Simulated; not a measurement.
The input:

```
crystal:
  lattice:
    - [0.0, 5.8072106638, 5.8072106638]
    - [5.8072106638, 0.0, 5.8072106638]
    - [5.8072106638, 5.8072106638, 0.0]
  atoms:
    - { symbol: Ca, position: [0.0, 0.0, 0.0] }
    - { symbol: Ca, position: [0.25, 0.25, 0.25] }
    - { symbol: Mg, position: [0.5, 0.5, 0.5] }
    - { symbol: C, position: [0.7840695959, 0.2159304041, 0.2159304041] }
    - { symbol: C, position: [0.7840695959, 0.2159304041, 0.7840695959] }
    - { symbol: C, position: [0.7840695959, 0.7840695959, 0.2159304041] }
    - { symbol: C, position: [0.2159304041, 0.7840695959, 0.7840695959] }
    - { symbol: C, position: [0.2159304041, 0.7840695959, 0.2159304041] }
    - { symbol: C, position: [0.2159304041, 0.2159304041, 0.7840695959] }
    - { symbol: "N", position: [0.6834098277, 0.3165901723, 0.3165901723] }
    - { symbol: "N", position: [0.6834098277, 0.3165901723, 0.6834098277] }
    - { symbol: "N", position: [0.6834098277, 0.6834098277, 0.3165901723] }
    - { symbol: "N", position: [0.3165901723, 0.6834098277, 0.6834098277] }
    - { symbol: "N", position: [0.3165901723, 0.6834098277, 0.3165901723] }
    - { symbol: "N", position: [0.3165901723, 0.3165901723, 0.6834098277] }
basis:
  ecutwfc: 420
kpoints:
  mp_grid: { grid: [4, 4, 4] }
  band_path:
    path:
      - [[0.0, 0.0, 0.0], [-0.5, -0.5, 0.0], [-0.375, -0.375, 0.25]]
      - [[-0.375, 0.0, 0.375], [0.0, 0.0, 0.0], [0.0, 0.0, 0.5], [-0.5, -0.25, 0.25], [-0.5, -0.5, 0.0]]
    npoints: 10
hamiltonian:
  xc: pbe
scf:
  occupations: { method: gaussian, width: 0.02 }
  n_extra_bands: 37
output:
  forces: true
  stress: true
  eigenvalues: true
  populations: true
  dos: { projected: true, de: 0.02, nscf_kmesh: { grid: [6, 6, 6] } }
  bader: false
  write_density: true
  write_potential: true
  elf: true
  volumetric_format: npy
```

Command:
```bash
dft run input.yaml --threads 1 --pin off --max-ram 2560MiB --backend cpu --events-out ev --progress --plain --runs-dir out
```

What will the band structure look like? The path is Γ–X–U|K–Γ–L–W–X.

A semiconductor. The gap along this path is 1.95 eV, from the valence-band top at X to the conduction-band bottom between Γ and X; the smallest direct gap, at X, is only slightly larger at 1.96 eV. The top valence level at X is a single band, not degenerate (spin aside). The next level lies only 0.13 eV lower. The top valence band spans 0.2 eV and the lowest conduction band 0.0 eV. The direct gaps are 2.02 eV at W, 1.96 eV at X and 2.13 eV at Γ.

The structure is an invented one, so it need not be a known or stable phase.

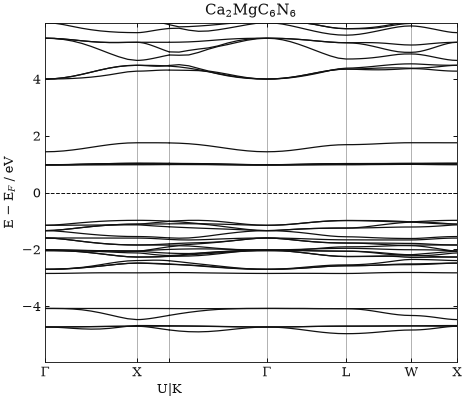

Band structure. Energies are counted from the Fermi level.

Run time: the PBE single point behind this (15 atoms in its input) took 58 s (wall time) on one thread of AMD EPYC 9R45 (Zen 5), with a peak memory of 1.3 GiB. The host was shared, and the program was a development build.
